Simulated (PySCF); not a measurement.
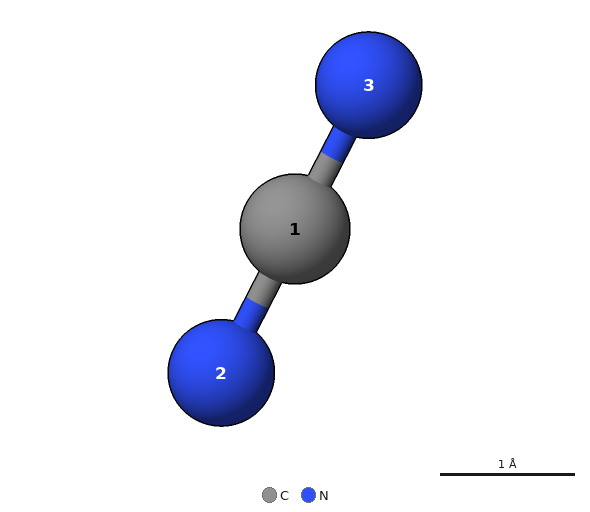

Atoms carry their numbers in the input. Charge 0, triplet. The computed structure is the end point of a PBE0/def2-TZVP optimisation.

Give the bond lengths.

```json
{"bond": "C1–N2", "length (Å)": "1.224"}
{"bond": "C1–N3", "length (Å)": "1.224"}
```

The spin state was imposed, and no run here compares it with a lower spin, which may lie lower.

The run behind this (3 atoms in its input) took 9.2 s on 4 threads of Arm Neoverse V1. The host was shared with other jobs.
